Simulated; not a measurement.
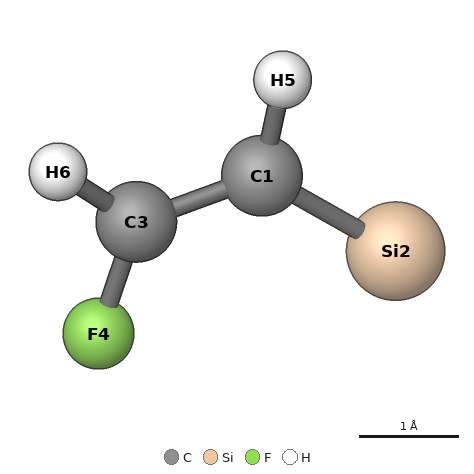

Atoms carry their numbers in the input. The species has charge +1 and is a spin singlet. The computed structure is the end point of a PBE-D4/def2-SVP optimisation. No frequency run is at hand to confirm it as a minimum.

How are the neighbours of atom 3 arranged?

C3 has 3 neighbours (C1 at 1.37, F4 at 1.31, H6 at 1.11 Å); the arrangement is trigonal planar.

How are the neighbours of atom 1 arranged?

C1 has 3 neighbours (Si2 at 1.81, C3 at 1.37, H5 at 1.11 Å); the arrangement is trigonal planar.

What is the dihedral angle Si2–C1–C3–F4?

0° in size, that is syn (eclipsed).

Run time: a run of the calculation behind this (6 atoms in its input) took 18 s of wall time on 2 threads of Arm Neoverse V2. The host was shared with other jobs. The program was a development build.
